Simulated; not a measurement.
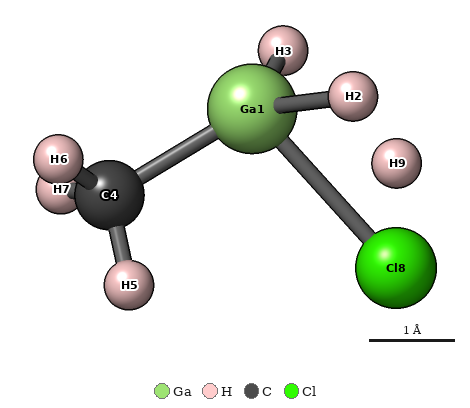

The structure as given in the input (ball-and-stick view, seen at a tilt; atoms are numbered from 1 in the order of the input). Sticks mark near contacts. Bond lengths as drawn: Cl–Ga 2.54 Å, C–Ga 1.98 Å, C–H 1.11 Å and Ga–H 1.57 to 1.92 Å.

## Run report: CH$_{6}$ClGa, geometry relaxation

The run: geometry relaxation of CH$_{6}$ClGa. Method and program: RKS B3LYP-D4/def2-SVP.

The input holds or restrains some coordinates. It belongs to a series of runs on one base structure; here: pulled along the bonds that form and break, towards end A. Figures and captions count atoms from 1; the log counts them from 0 in places.

### What the program printed
```
The last accepted step is kept in [file] (removed where the run ends without a failure and the disk answers)
Engine: dft, x86_64-unknown-linux-gnu
Functional definition: B3LYP
  parameter a0 = 0.2
  parameter ax = 0.72
  parameter ac = 0.81
  exchange = (1 - a0 - ax)*slater_x + ax*b88_x + a0*exact_x
  correlation = (1 - ac)*vwn_rpa_c + ac*lyp_c
1004 factors; integrals over basis functions are off by at most 4.0e-4 eV
mean field evaluation 1: about -66018.5582 eV, gradient 5.3e1 eV
mean field evaluation 2: about -66009.8311 eV, gradient 7.4e1 eV
mean field evaluation 4: about -66025.0215 eV, gradient 1.6e0 eV
mean field evaluation 8: about -66025.0361 eV, gradient 5.9e-2 eV
mean field -66025.03608790 eV, -2426.3753228536 hartree, gradient 3.1e-5 eV, S^2 0.000000; 0 other end points of the search recorded, 0 dependent functions left out
the calculation of the forces begins
reference -66025.03633509 eV, -2426.3753319375 hartree; 30, 30 occupied and 64, 64 virtual orbitals, 1004 factors
relax step   1: F+E_penalty+E_count = -66025.33519145 eV  Δ(F+E_penalty+E_count) = +0.000e0 eV  max|allowed force component| = 2.097e0 eV/Å  E_restraint = 28.67081841 eV  max|allowed force component, restraints' pulls added| = 3.593e1 eV/Å  Δτ_max = 0.0000 Å  (25 SCF iters, accepted)
  distance Ga 0 - Cl 7 = 2.5400 Å
  distance H 8 - H 1 = 0.9868 Å
  distance Ga 0 - H 1 = 1.9200 Å
  distance H 8 - Cl 7 = 1.8352 Å
these checks for a lower state are left out or cut short: starts, cluster_reference, orbital_swaps, neighbouring_geometries, increment
1004 factors; integrals over basis functions are off by at most 4.1e-4 eV
mean field evaluation 16: about -66024.0663 eV, gradient 1.1e1 eV
mean field -66024.78604672 eV, -2426.3661340095 hartree, gradient 8.2e-5 eV, S^2 0.000000; 0 other end points of the search recorded, 0 dependent functions left out
the calculation of the forces begins
reference -66024.78629581 eV, -2426.3661431635 hartree; 30, 30 occupied and 64, 64 virtual orbitals, 1004 factors
relax step   2: F+E_penalty+E_count = -66025.05923556 eV  Δ(F+E_penalty+E_count) = +2.760e-1 eV  max|allowed force component| = 1.790e0 eV/Å  E_restraint = 13.03256754 eV  max|allowed force component, restraints' pulls added| = 2.450e1 eV/Å  Δτ_max = 0.1959 Å  (29 SCF iters, accepted)
  distance Ga 0 - Cl 7 = 2.8014 Å
  distance H 8 - H 1 = 1.3076 Å
  distance Ga 0 - H 1 = 1.8298 Å
  distance H 8 - Cl 7 = 1.6672 Å
these checks for a lower state are left out or cut short: starts, cluster_reference, orbital_swaps, neighbouring_geometries, increment
1004 factors; integrals over basis functions are off by at most 4.5e-4 eV
mean field -66025.07655250 eV, -2426.3768099002 hartree, gradient 1.3e-5 eV, S^2 0.000000; 0 other end points of the search recorded, 0 dependent functions left out
the calculation of the forces begins
reference -66025.07680185 eV, -2426.3768190636 hartree; 30, 30 occupied and 64, 64 virtual orbitals, 1004 factors
relax step   3: F+E_penalty+E_count = -66025.33651380 eV  Δ(F+E_penalty+E_count) = -2.773e-1 eV  max|allowed force component| = 2.170e0 eV/Å  E_restraint = 3.86044035 eV  max|allowed force component, restraints' pulls added| = 1.249e1 eV/Å  Δτ_max = 0.1935 Å  (29 SCF iters, accepted)
  distance Ga 0 - Cl 7 = 3.0423 Å
  distance H 8 - H 1 = 1.6120 Å
  distance Ga 0 - H 1 = 1.7210 Å
  distance H 8 - Cl 7 = 1.4919 Å
these checks for a lower state are left out or cut short: starts, cluster_reference, orbital_swaps, neighbouring_geometries, increment
1004 factors; integrals over basis functions are off by at most 8.6e-4 eV
mean field evaluation 32: about -66025.3678 eV, gradient 1.2e-3 eV
mean field -66025.36777117 eV, -2426.3875119890 hartree, gradient 6.5e-6 eV, S^2 0.000000; 0 other end points of the search recorded, 0 dependent functions left out
the calculation of the forces begins
reference -66025.36802087 eV, -2426.3875211652 hartree; 30, 30 occupied and 64, 64 virtual orbitals, 1004 factors
relax step   4: F+E_penalty+E_count = -66025.61637005 eV  Δ(F+E_penalty+E_count) = -2.799e-1 eV  max|allowed force component| = 1.936e0 eV/Å  E_restraint = 0.21106481 eV  max|allowed force component, restraints' pulls added| = 2.753e0 eV/Å  Δτ_max = 0.1945 Å  (27 SCF iters, accepted)
  distance Ga 0 - Cl 7 = 3.3259 Å
  distance H 8 - H 1 = 1.8681 Å
  distance Ga 0 - H 1 = 1.5921 Å
  distance H 8 - Cl 7 = 1.3474 Å
these checks for a lower state are left out or cut short: starts, cluster_reference, orbital_swaps, neighbouring_geometries, increment
1004 factors; integrals over basis functions are off by at most 9.3e-4 eV
mean field -66025.57788896 eV, -2426.3952336751 hartree, gradient 6.8e-6 eV, S^2 0.000000; 0 other end points of the search recorded, 0 dependent functions left out
the calculation of the forces begins
reference -66025.57814258 eV, -2426.3952429956 hartree; 30, 30 occupied and 64, 64 virtual orbitals, 1004 factors
relax step   5: F+E_penalty+E_count = -66025.81941249 eV  Δ(F+E_penalty+E_count) = -2.030e-1 eV  max|allowed force component| = 1.414e0 eV/Å  E_restraint = 0.01302646 eV  max|allowed force component, restraints' pulls added| = 7.999e-1 eV/Å  Δτ_max = 0.1973 Å  (27 SCF iters, accepted)
  distance Ga 0 - Cl 7 = 3.4180 Å
  distance H 8 - H 1 = 1.8693 Å
  distance Ga 0 - H 1 = 1.5839 Å
  distance H 8 - Cl 7 = 1.3598 Å
these checks for a lower state are left out or cut short: starts, cluster_reference, orbital_swaps, neighbouring_geometries, increment
1004 factors; integrals over basis functions are off by at most 9.8e-4 eV
mean field -66025.63138722 eV, -2426.3971996998 hartree, gradient 2.0e-5 eV, S^2 0.000000; 0 other end points of the search recorded, 0 dependent functions left out
the calculation of the forces begins
reference -66025.63164242 eV, -2426.3972090783 hartree; 30, 30 occupied and 64, 64 virtual orbitals, 1004 factors
relax step   6: F+E_penalty+E_count = -66025.86671695 eV  Δ(F+E_penalty+E_count) = -4.730e-2 eV  max|allowed force component| = 1.205e0 eV/Å  E_restraint = 0.03014514 eV  max|allowed force component, restraints' pulls added| = 1.214e0 eV/Å  Δτ_max = 0.1948 Å  (26 SCF iters, accepted)
  distance Ga 0 - Cl 7 = 3.4638 Å
  distance H 8 - H 1 = 1.8907 Å
  distance Ga 0 - H 1 = 1.5738 Å
  distance H 8 - Cl 7 = 1.3479 Å
these checks for a lower state are left out or cut short: starts, cluster_reference, orbital_swaps, neighbouring_geometries, increment
1004 factors; integrals over basis functions are off by at most 1.0e-3 eV
mean field -66025.66040475 eV, -2426.3982660744 hartree, gradient 8.6e-6 eV, S^2 0.000000; 0 other end points of the search recorded, 0 dependent functions left out
the calculation of the forces begins
reference -66025.66065942 eV, -2426.3982754333 hartree; 30, 30 occupied and 64, 64 virtual orbitals, 1004 factors
relax step   7: F+E_penalty+E_count = -66025.89831675 eV  Δ(F+E_penalty+E_count) = -3.160e-2 eV  max|allowed force component| = 9.315e-1 eV/Å  E_restraint = 0.01743330 eV  max|allowed force component, restraints' pulls added| = 1.977e-1 eV/Å  Δτ_max = 0.0703 Å  (28 SCF iters, accepted)
  distance Ga 0 - Cl 7 = 3.4355 Å
  distance H 8 - H 1 = 1.8593 Å
  distance Ga 0 - H 1 = 1.5783 Å
  distance H 8 - Cl 7 = 1.3373 Å
these checks for a lower state are left out or cut short: starts, cluster_reference, orbital_swaps, neighbouring_geometries, increment
1004 factors; integrals over basis functions are off by at most 1.0e-3 eV
mean field -66025.66098897 eV, -2426.3982875442 hartree, gradient 5.6e-6 eV, S^2 0.000000; 0 other end points of the search recorded, 0 dependent functions left out
the calculation of the forces begins
reference -66025.66124373 eV, -2426.3982969064 hartree; 30, 30 occupied and 64, 64 virtual orbitals, 1004 factors
relax step   8: F+E_penalty+E_count = -66025.89874113 eV  Δ(F+E_penalty+E_count) = -4.244e-4 eV  max|allowed force component| = 9.798e-1 eV/Å  E_restraint = 0.01527363 eV  max|allowed force component, restraints' pulls added| = 1.396e-1 eV/Å  Δτ_max = 0.0714 Å  (27 SCF iters, accepted)
  distance Ga 0 - Cl 7 = 3.4358 Å
  distance H 8 - H 1 = 1.8608 Å
  distance Ga 0 - H 1 = 1.5788 Å
  distance H 8 - Cl 7 = 1.3396 Å
1004 factors; integrals over basis functions are off by at most 1.0e-3 eV
mean field evaluation 64: about -66025.6540 eV, gradient 5.6e-2 eV
```

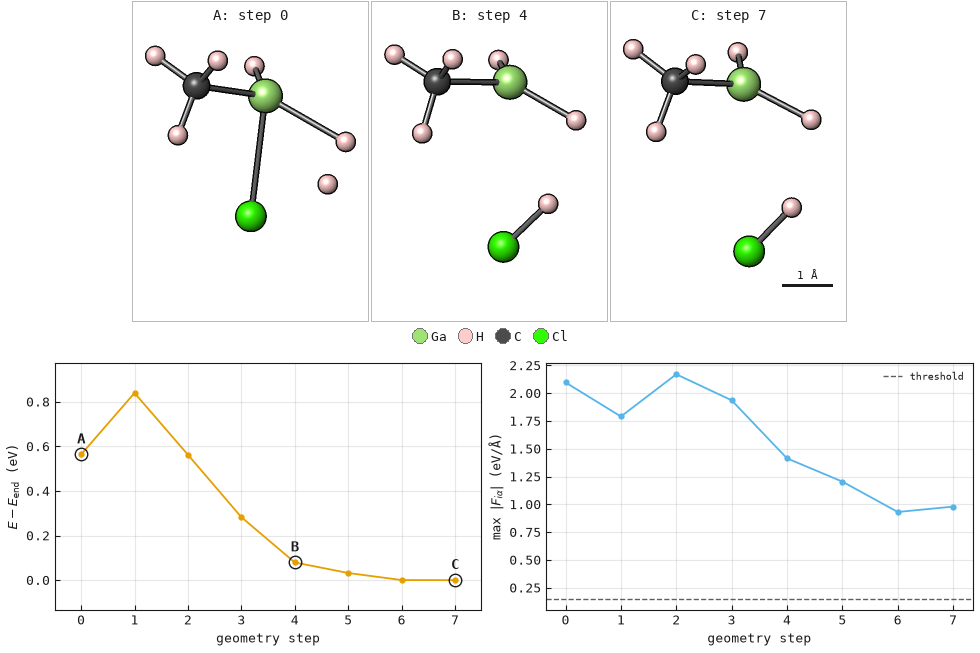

Frames of the restrained relaxation (ball-and-stick view, seen at a tilt) above the curves, on which the letters mark them (the first geometry is step 0 here and step 1 in the log).

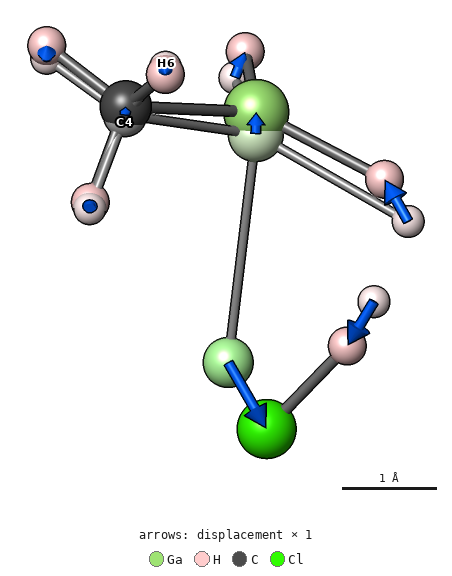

Start (faint) and end (solid) with the displacements as blue arrows, at true length (ball-and-stick view, seen at a tilt). The two geometries are laid on each other by the best rigid fit. Cl8 moves most after the best rigid fit: 0.82 Å. By element the largest moves are Cl 0.82 Å, H 0.57 Å, Ga 0.24 Å, C 0.09 Å. Among the contacts that change: Ga1–Cl8 2.540 → 3.436 Å, Cl8–H9 1.835 → 1.340 Å, Ga1–H2 1.920 → 1.579 Å, Ga1–C4 1.980 → 1.972 Å. New bonds form: Cl8–H9 (1.84 → 1.34 Å). Bonds break: Ga1–Cl8 (2.54 → 3.44 Å). Among the angles that change: H3–Ga1–C4 120.0° → 125.3°, H2–Ga1–H3 120.0° → 115.5°, Ga1–C4–H7 109.5° → 112.7°. Over 7 geometry steps the energy falls by 0.564 eV. The largest force component goes from 2.1 to 0.98 eV/Å. (Atoms are counted from 1 in the order of the input.)

```
mean field -66025.66098897 eV, -2426.3982875442 hartree, gradient 5.6e-6 eV, S^2 0.000000; 1 other end points of the search recorded, 0 dependent functions left out
the calculation of the forces begins
reference -66025.66124373 eV, -2426.3982969064 hartree; 30, 30 occupied and 64, 64 virtual orbitals, 1004 factors
Total energy: -66025.89899588 eV, -2426.4070341370 hartree
Atom 0 at     0.025908     0.214105    -0.098530 Å, force     0.135545    -0.092096    -0.168335 eV/Å
Atom 1 at     0.060030     0.239689     1.479694 Å, force    -0.062488     0.013400     0.244245 eV/Å
Atom 2 at     1.428522     0.320425    -0.810591 Å, force    -0.054950    -0.007421    -0.015764 eV/Å
Atom 3 at    -1.712339     0.090270    -1.020890 Å, force    -0.018505    -0.016910     0.010039 eV/Å
Atom 4 at    -2.137760    -0.909308    -0.826946 Å, force    -0.007959     0.009435    -0.013108 eV/Å
Atom 5 at    -2.421231     0.830762    -0.616364 Å, force    -0.000341     0.001492     0.006312 eV/Å
Atom 6 at    -1.625892     0.231213    -2.107938 Å, force     0.001812    -0.009218    -0.001716 eV/Å
Atom 7 at     0.069922    -2.839131     1.476500 Å, force    -0.066656     0.979764     0.232283 eV/Å
Atom 8 at     0.000741    -1.571224     1.903365 Å, force     0.073542    -0.878445    -0.293956 eV/Å
Dipole moment:    -0.168826     0.239539    -0.031146 e Å
```

### Trajectory as extended XYZ (Å, eV, eV/Å), 8 frames, from step=1 to step=8
```
9
Properties=species:S:1:pos:R:3:forces:R:3 step=1 energy=-66025.33519
Ga    0.0000    0.0000    0.0000    0.0766  -2.0966  -0.5471
H     0.0000    0.0000    1.9200    0.0354  -0.4980   0.1620
H     1.3596    0.0000   -0.7850    0.2763   0.5935   0.5704
C    -1.7147    0.0000   -0.9900   -0.6041   0.5239   0.5616
H    -2.2748   -0.9305   -0.7608    0.2331   0.3169   0.0143
H    -2.3188    0.8797   -0.6846   -0.0824  -0.2914  -0.2945
H    -1.5130    0.0508   -2.0803    0.1502   0.0449   0.3493
Cl    0.1062   -2.4081    0.8009   -0.0542   0.3614   0.2027
H     0.0434   -0.9851    1.9581   -0.0309   1.0455  -1.0187
9
Properties=species:S:1:pos:R:3:forces:R:3 step=2 energy=-66025.05924
Ga   -0.0056    0.1420    0.0125    0.1092  -1.5821   0.3366
H    -0.0057    0.1320    1.8422    0.0401  -0.3213  -0.8162
H     1.3610    0.0073   -0.7786    0.0522   0.4847   0.4781
C    -1.7181    0.0058   -0.9858   -0.1476   0.3980   0.2094
H    -2.2721   -0.9279   -0.7596    0.2583   0.2870   0.0962
H    -2.3222    0.8789   -0.6874   -0.2832  -0.1301  -0.2383
H    -1.5116    0.0513   -2.0764    0.0216   0.0368   0.3660
Cl    0.1103   -2.5097    0.9085   -0.0954   1.6411   1.3585
H     0.0518   -1.1729    1.9030    0.0447  -0.8141  -1.7904
9
Properties=species:S:1:pos:R:3:forces:R:3 step=3 energy=-66025.33651
Ga   -0.0108    0.2842    0.0308    0.1841  -1.7087   0.2900
H    -0.0101    0.2460    1.7513    0.0192   0.2554  -0.9684
H     1.3582    0.0126   -0.7727   -0.1861   0.5742   0.4345
C    -1.7161    0.0112   -0.9838    0.1494   0.5107   0.0972
H    -2.2677   -0.9241   -0.7575    0.3290   0.2622   0.1853
H    -2.3270    0.8776   -0.6906   -0.4425  -0.0571  -0.2545
H    -1.5123    0.0517   -2.0730   -0.0389   0.0446   0.2955
Cl    0.1137   -2.5915    1.0160   -0.1076   2.1703   1.6168
H     0.0601   -1.3609    1.8579    0.0933  -2.0515  -1.6965
9
Properties=species:S:1:pos:R:3:forces:R:3 step=4 energy=-66025.61637
Ga   -0.0063    0.4076    0.0175   -0.0815  -1.9360  -0.3944
H    -0.0098    0.3108    1.6066    0.0110   0.4709   0.0591
H     1.3428    0.0588   -0.7552    0.0047   0.5994   0.1595
C    -1.7094    0.0420   -0.9828    0.1649   0.5607   0.0917
H    -2.2354   -0.9050   -0.7407    0.3914   0.2313   0.2348
H    -2.3631    0.8821   -0.7082   -0.4186  -0.0225  -0.2433
H    -1.5173    0.0612   -2.0687   -0.0614   0.0743   0.0906
Cl    0.1189   -2.7096    1.1703   -0.0566   1.0412   0.5927
H     0.0675   -1.5412    1.8394    0.0461  -1.0193  -0.5905
9
Properties=species:S:1:pos:R:3:forces:R:3 step=5 energy=-66025.81941
Ga    0.0108    0.3064   -0.0228   -0.7779  -0.6565  -0.0132
H     0.0054    0.3015    1.5610   -0.0032   0.1130   0.1693
H     1.3545    0.1744   -0.7430    0.6115   0.1746  -0.2688
C    -1.7185    0.0963   -0.9933    0.1322   0.1399   0.1286
H    -2.1722   -0.8728   -0.7037    0.1077   0.1734   0.0024
H    -2.4369    0.8977   -0.7470    0.0186  -0.0915  -0.0279
H    -1.5395    0.0902   -2.0790   -0.0747   0.0060  -0.0001
Cl    0.1173   -2.8331    1.3242   -0.0696   1.4138   0.3984
H     0.0670   -1.5537    1.7818    0.0554  -1.2728  -0.3887
9
Properties=species:S:1:pos:R:3:forces:R:3 step=6 energy=-66025.86672
Ga    0.0091    0.2206   -0.0833    0.3042  -0.1102  -0.4853
H    -0.0016    0.2489    1.4901    0.0240   0.0229   0.2934
H     1.4408    0.2443   -0.8222   -0.4406   0.0132   0.2319
C    -1.7308    0.1210   -1.0299   -0.0962   0.0602  -0.1487
H    -2.1291   -0.8996   -0.8394    0.0128   0.2626  -0.0997
H    -2.4726    0.8558   -0.6410    0.2943  -0.2855  -0.1032
H    -1.6139    0.2640   -2.1260   -0.0877  -0.0816   0.3738
Cl    0.1130   -2.8609    1.4952   -0.0475   1.2045   0.3125
H     0.0731   -1.5873    1.9348    0.0367  -1.0863  -0.3748
9
Properties=species:S:1:pos:R:3:forces:R:3 step=7 energy=-66025.89832
Ga    0.0273    0.2191   -0.0910    0.0139  -0.1714  -0.1768
H     0.0143    0.2426    1.4871    0.0171   0.0369   0.2337
H     1.4229    0.2901   -0.8105    0.0135   0.0173   0.0083
C    -1.7035    0.0996   -1.0231   -0.0454  -0.0999   0.0246
H    -2.1397   -0.8948   -0.8507    0.0251  -0.1782   0.0809
H    -2.4245    0.8165   -0.6121   -0.0791   0.1977   0.0488
H    -1.6299    0.2377   -2.1066    0.0613   0.1012  -0.1639
Cl    0.0489   -2.8359    1.4802    0.0245   0.9315   0.2166
H     0.0721   -1.5681    1.9050   -0.0310  -0.8352  -0.2722
9
Properties=species:S:1:pos:R:3:forces:R:3 step=8 energy=-66025.89874
Ga    0.0259    0.2141   -0.0985    0.1355  -0.0921  -0.1683
H     0.0600    0.2397    1.4797   -0.0625   0.0134   0.2442
H     1.4285    0.3204   -0.8106   -0.0549  -0.0074  -0.0158
C    -1.7123    0.0903   -1.0209   -0.0185  -0.0169   0.0100
H    -2.1378   -0.9093   -0.8269   -0.0080   0.0094  -0.0131
H    -2.4212    0.8308   -0.6164   -0.0003   0.0015   0.0063
H    -1.6259    0.2312   -2.1079    0.0018  -0.0092  -0.0017
Cl    0.0699   -2.8391    1.4765   -0.0667   0.9798   0.2323
H     0.0007   -1.5712    1.9034    0.0735  -0.8784  -0.2940
```

The run was set up as follows.

### The input
```yaml
crystal:
  periodic: [false, false, false]
  atoms:
    - { symbol: Ga, position_ang: [0.0, 0.0, 0.0] }
    - { symbol: H, position_ang: [0.0, 0.0, 1.92] }
    - { symbol: H, position_ang: [1.3596, 0.0, -0.785] }
    - { symbol: C, position_ang: [-1.7147, 0.0, -0.99] }
    - { symbol: H, position_ang: [-2.2748, -0.9305, -0.7608] }
    - { symbol: H, position_ang: [-2.3188, 0.8797, -0.6846] }
    - { symbol: H, position_ang: [-1.513, 0.0508, -2.0803] }
    - { symbol: Cl, position_ang: [0.1062, -2.4081, 0.8009] }
    - { symbol: H, position_ang: [0.0434, -0.9851, 1.9581] }
basis:
  gaussian: { orbitals: def2-SVP }
hamiltonian:
  xc: b3lyp
  dispersion: d4
relax:
  f_tol: 0.15
  max_steps: 25
  restrain:
    - { distance: [0, 7], at: 3.44, k: 30.0 }
    - { distance: [8, 1], at: 1.86, k: 30.0 }
    - { distance: [0, 1], at: 1.57, k: 30.0 }
    - { distance: [8, 7], at: 1.37, k: 30.0 }
```

Launch command:
```bash
dft run input.yaml --threads 2 --pin off --max-ram 3072MiB --backend cpu --events-out ev --progress --plain --runs-dir out
```

### Key numbers

| quantity | value |
| --- | --- |
| outcome | converged under the restraints of the input |
| total energy | −66025.8990 eV |
| mean-field energy | −66025.6612 eV |
| largest force (length of the vector) at the end, held atoms and coordinates included | 1.009 eV/Å |
| hardware | 2 threads of Intel Xeon @ 2.50GHz (Skylake/Cascade Lake), 12 GiB of memory available, shared host |
| wall time | 24 s (CPU time 45 s) |
| peak memory | 0.22 GiB |
